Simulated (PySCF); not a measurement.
# C₂H₆N₄Ra: single-point calculation

C₂H₆N₄Ra (Ra(amd)2), computed with RKS BP86, Ra CRENBL with ECP78, N def2-SVP, C def2-SVP, H def2-SVP; non-relativistic Hamiltonian with a scalar-relativistic core potential; density fitting (PySCF 2.14.0).

It belongs to a series of runs on one base structure; here: finer grid at the relaxed geometry.

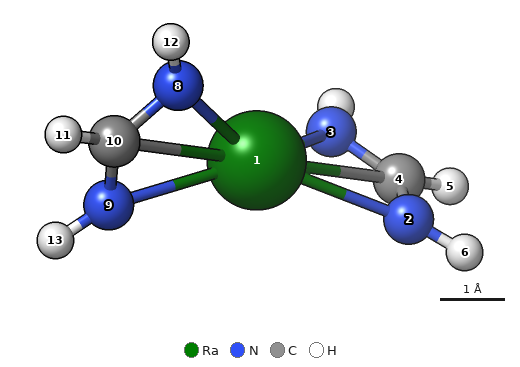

Fig. 1: The input geometry (ball-and-stick view, seen at a tilt; atoms are numbered from 1 in the order of the input). Sticks mark near contacts.

Input:
```python
mol = gto.M(atom='''
Ra    -0.00000     0.00000     0.00000
N      0.83099     0.83099     2.49948
N     -0.83099    -0.83099     2.49948
C      0.00000    -0.00000     3.14273
H      0.00000    -0.00000     4.26630
H      1.38092     1.38092     3.16823
H     -1.38092    -1.38092     3.16823
N      0.83099    -0.83099    -2.49948
N     -0.83099     0.83099    -2.49948
C     -0.00000     0.00000    -3.14273
H     -0.00000     0.00000    -4.26630
H      1.38092    -1.38092    -3.16823
H     -1.38092     1.38092    -3.16823''',
    basis={'Ra': 'CRENBL', 'N': 'def2-SVP', 'C': 'def2-SVP', 'H': 'def2-SVP'},
    ecp={'Ra': 'CRENBL'},
    charge=0, spin=0)
mf = dft.RKS(mol, xc='B88,P86')
mf.grids.atom_grid = (75, 302)  # f atoms: at least (60, 302), unpruned
mf = mf.density_fit()  # Ra AutoAux, N def2-universal-JKFIT, C def2-universal-JKFIT, H def2-universal-JKFIT
mf.conv_tol = 1e-09; mf.max_cycle = 55
mf.kernel(dm0)
```

The script is an equivalent of the set-up of the self-consistent field. The run itself was carried out by a driver, which started from the orbitals of the step before it where there was one and computed the further properties.

Launch command:
```bash
OMP_NUM_THREADS=4 python <driver script>
```

Output:
```
init E= -322.848957629157
  HOMO = -0.158542263868336  LUMO = -0.039496016049041  gap/eV = 3.23941
cycle= 1 E= -322.848957698383  delta_E= -6.92e-08  |g|= 0.000423  |ddm|= 0.00235
  HOMO = -0.158571484659601  LUMO = -0.0395004244857518  gap/eV = 3.24009
cycle= 2 E= -322.848957364475  delta_E= 3.34e-07  |g|= 0.00137  |ddm|= 0.00226
  HOMO = -0.158561205683799  LUMO = -0.0394990847815553  gap/eV = 3.23985
cycle= 3 E= -322.848957741628  delta_E= -3.77e-07  |g|= 7.48e-05  |ddm|= 0.00171
  HOMO = -0.158554466230903  LUMO = -0.0394983271258234  gap/eV = 3.23968
cycle= 4 E= -322.848957743099  delta_E= -1.47e-09  |g|= 1e-05  |ddm|= 0.000157
  HOMO = -0.158555587289392  LUMO = -0.0394986603452221  gap/eV = 3.23970
cycle= 5 E= -322.84895774312  delta_E= -2.13e-11  |g|= 3.84e-06  |ddm|= 1.9e-05
  HOMO = -0.158555109723322  LUMO = -0.0394985331377722  gap/eV = 3.23969
Extra cycle  E= -322.848957743109  delta_E= 1.1e-11  |g|= 8.26e-06  |ddm|= 1.23e-05
converged SCF energy = -322.848957743109
```

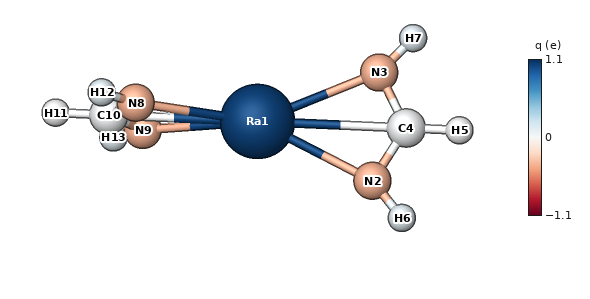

Fig. 2: Mulliken charges, as the colour of each atom (ball-and-stick view, seen at a tilt; atoms are numbered from 1 in the order of the input). By element: Ra +1.02, N −0.38, C +0.02 and H +0.01 to +0.11 e.

Key numbers:

```tsv
quantity	value
outcome	converged
total energy	−322.848958 hartree
HOMO	−4.31 eV
LUMO	−1.07 eV
largest force (length of the vector)	0.008 eV/Å
dipole moment	0.00 D
hardware	4 threads of Arm Neoverse V1, 24 GiB of memory available, shared host
wall time	19 s (CPU time 78 s)
peak memory	2.7 GiB
```
